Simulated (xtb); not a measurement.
# GFN0-xTB run of C4H6O− (SMILES C=C(C)[CH][O-])

Aim: the energy change on altering one bond length of C4H6O− at GFN0-xTB, from 2 runs. 

The calculation is run with xtb 6.7.1.

4 further runs of the same task are left out: 4 set aside as unsound or not needed.

### 1 The molecule

C4H6O− has 11 atoms, charge -1, and is taken as a doublet. As SMILES, `C=C(C)[CH][O-]`. Geometry: relaxed at GFN2-xTB. This is one conformer, not always the lowest.

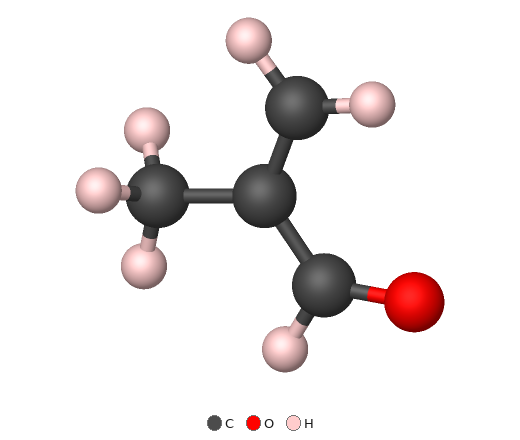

The structure, seen from a chosen angle (carbon dark grey, oxygen red, hydrogen pink).

### 2 Energy and gradient at GFN0-xTB

struc.xyz reads:

```xyz
11

C      0.607880     0.445870     1.300820
C      0.190910     0.054530     0.038180
C     -1.263980    -0.313090    -0.143610
C      1.037800    -0.027840    -1.077220
O      2.278200     0.223590    -1.147420
H     -0.078190     0.496600     2.134670
H      1.633600     0.711480     1.480480
H     -1.489070    -0.506450    -1.193980
H     -1.921400     0.490310     0.202950
H     -1.521200    -1.212420     0.426900
H      0.525450    -0.362570    -2.021770
```

Run with:

```
$ xtb struc.xyz --grad --gfn 0 --chrg -1 --uhf 1 -P 1 > out.txt 2> xtb.err
```

The log of the run:

```text
* xtb version 6.7.1
[...]
          :  # basis functions                  32          :
[...]
          :  # electrons                        29          :
[...]
 Zeroth order Hamiltonian       ...        0 min,  0.000 sec ( 13.824%)
[...]
         ::                     SUMMARY                     ::
         :::::::::::::::::::::::::::::::::::::::::::::::::::::
         :: total energy             -16.448626516520 Eh    ::
         :: gradient norm              0.023586265910 Eh/a0 ::
         :: HOMO-LUMO gap              3.365672039313 eV    ::
         ::.................................................::
         :: H0 energy                -15.448706829854 Eh    ::
         :: repulsion energy           0.208243596863 Eh    ::
         :: electrostat energy        -1.192233402886 Eh    ::
         :: -> Gsolv                   0.000000000000 Eh    ::
         ::    -> Gsasa                0.000000000000 Eh    ::
         ::    -> Gshift               0.000000000000 Eh    ::
         :: dispersion energy         -0.003159968045 Eh    ::
         :: short-range corr.         -0.012769912598 Eh    ::
         :: add. restraining           0.000000000000 Eh    ::
         :: total charge              -1.000000000000 e     ::
         :::::::::::::::::::::::::::::::::::::::::::::::::::::
[...]
        15        1.0000           -0.3264141              -8.8822 (HOMO)
        16                         -0.2027280              -5.5165 (LUMO)
[...]
     #   Z          covCN         q      C6AA      α(0)
     1   6          2.844    -0.418    42.615    10.665
     2   6          2.937     0.021    29.024     8.808
     3   6          3.757    -0.333    30.814     8.009
     4   6          2.765     0.247    24.159     8.024
     5   8          0.856    -0.708    28.835     7.205
     6   1          0.926     0.060     2.202     2.321
     7   1          0.926     0.108     1.710     2.045
     8   1          0.924     0.017     2.779     2.607
     9   1          0.924     0.025     2.656     2.548
    10   1          0.924     0.023     2.684     2.562
    11   1          0.919    -0.042     3.904     3.090
[...]
     #   Z sym  total        # sym  WBO       # sym  WBO       # sym  WBO
 ---------------------------------------------------------------------------
     1   6      3.751 --     2      1.522     6      0.982     7      0.979
                             4      0.131
     2   6      3.962 --     1      1.522     4      1.345     3      1.013
     3   6      3.980 --     2      1.013     8      0.979     9      0.974
                            10      0.972
     4   6      3.877 --     5      1.429     2      1.345    11      0.942
                             1      0.131
     5   8      1.688 --     4      1.429
     6   1      0.984 --     1      0.982
     7   1      0.990 --     1      0.979
     8   1      0.978 --     3      0.979
     9   1      0.984 --     3      0.974
    10   1      0.986 --     3      0.972
[...]
          | TOTAL ENERGY              -16.448626516520 Eh   |
          | GRADIENT NORM               0.023586265910 Eh/α |
          | HOMO-LUMO GAP               3.365672039313 eV   |
           -------------------------------------------------
[...]
```

Standard error:

```text
normal termination of xtb
```

It took 0.032 s on 1 thread of Arm Neoverse N1, shared host.

### 3 The distorted shape, same level

coord reads:

```
$coord angs
     0.3001430     0.3661820     1.2469180  C
    -0.1168270    -0.0251580    -0.0157220  C
    -1.5717170    -0.3927780    -0.1975120  C
     0.7300630    -0.1075280    -1.1311220  C
     1.9704630     0.1439020    -1.2013220  O
    -0.3859270     0.4169120     2.0807680  H
     1.6336000     0.7114800     1.4804800  H
    -1.7968070    -0.5861380    -1.2478820  H
    -2.2291370     0.4106220     0.1490480  H
    -1.8289370    -1.2921080     0.3729980  H
     0.2177130    -0.4422580    -2.0756720  H
$end
```

Run with:

```
$ xtb coord --chrg -1 -u 1 --json --grad --gfn 0 > coord.out
```

The log of the run:

```text
* xtb version 6.7.1
[...]
          :  # basis functions                  32          :
[...]
          :  # electrons                        29          :
[...]
 Zeroth order Hamiltonian       ...        0 min,  0.000 sec ( 13.277%)
[...]
         ::                     SUMMARY                     ::
         :::::::::::::::::::::::::::::::::::::::::::::::::::::
         :: total energy             -16.418288003944 Eh    ::
         :: gradient norm              0.089306830660 Eh/a0 ::
         :: HOMO-LUMO gap              3.351019669140 eV    ::
         ::.................................................::
         :: H0 energy                -15.397748525859 Eh    ::
         :: repulsion energy           0.188513299334 Eh    ::
         :: electrostat energy        -1.193070123143 Eh    ::
         :: -> Gsolv                   0.000000000000 Eh    ::
         ::    -> Gsasa                0.000000000000 Eh    ::
         ::    -> Gshift               0.000000000000 Eh    ::
         :: dispersion energy         -0.003212741678 Eh    ::
         :: short-range corr.         -0.012769912598 Eh    ::
         :: add. restraining           0.000000000000 Eh    ::
         :: total charge              -1.000000000000 e     ::
         :::::::::::::::::::::::::::::::::::::::::::::::::::::
[...]
        15        1.0000           -0.3257307              -8.8636 (HOMO)
        16                         -0.2025830              -5.5126 (LUMO)
[...]
     #   Z          covCN         q      C6AA      α(0)
     1   6          2.464    -0.380    41.535    10.489
     2   6          2.937     0.029    28.826     8.778
     3   6          3.757    -0.342    31.055     8.041
     4   6          2.765     0.248    24.133     8.019
     5   8          0.856    -0.698    28.568     7.172
     6   1          0.926     0.064     2.158     2.297
     7   1          0.546     0.047     3.198     2.990
     8   1          0.924     0.020     2.730     2.584
     9   1          0.924     0.028     2.614     2.529
    10   1          0.924     0.026     2.640     2.541
    11   1          0.919    -0.042     3.900     3.088
[...]
     #   Z sym  total        # sym  WBO       # sym  WBO       # sym  WBO
 ---------------------------------------------------------------------------
     1   6      3.723 --     2      1.523     6      0.985     7      0.942
                             4      0.133     5      0.101
     2   6      3.961 --     1      1.523     4      1.344     3      1.004
     3   6      3.980 --     2      1.004     8      0.978     9      0.974
                            10      0.972
     4   6      3.877 --     5      1.427     2      1.344    11      0.942
                             1      0.133
     5   8      1.689 --     4      1.427     1      0.101
     6   1      0.991 --     1      0.985
     7   1      0.980 --     1      0.942
     8   1      0.978 --     3      0.978
     9   1      0.984 --     3      0.974
    10   1      0.986 --     3      0.972
[...]
          | TOTAL ENERGY              -16.418288003944 Eh   |
          | GRADIENT NORM               0.089306830660 Eh/α |
          | HOMO-LUMO GAP               3.351019669140 eV   |
           -------------------------------------------------
[...]
```

Standard error:

```text
normal termination of xtb
```

Wall time 0.026 s (1 thread of Arm Neoverse N1, shared host).

### 4 Results

Level: GFN0-xTB.

```
                                                         quantity         value
                                        first shape: total energy  -16.44863 Eh
                         first shape: HOMO energy (partly filled)      -8.88 eV
                                         first shape: LUMO energy      -5.52 eV
                                   first shape: dispersion energy  -8.30 kJ/mol
                            first shape: largest force on an atom    0.912 eV/Å
                      first shape: mean polarisability (D4 model)    57.9 bohr³
                                    distorted shape: total energy  -16.41829 Eh
                     distorted shape: HOMO energy (partly filled)      -8.86 eV
                                     distorted shape: LUMO energy      -5.51 eV
                               distorted shape: dispersion energy  -8.44 kJ/mol
                        distorted shape: largest force on an atom    3.457 eV/Å
                  distorted shape: mean polarisability (D4 model)    58.5 bohr³
energy change with the C1–H7 bond stretched from 1.075 to 1.397 Å      0.826 eV
```

In words: With the C1–H7 bond stretched from 1.075 to 1.397 Å the energy rises by 0.83 eV (79.7 kJ/mol). The first shape isn't relaxed at this level, so the change isn't measured from a minimum. The largest force (first shape) is 0.91 eV/Å: the shape isn't a stationary point for this species at this level.
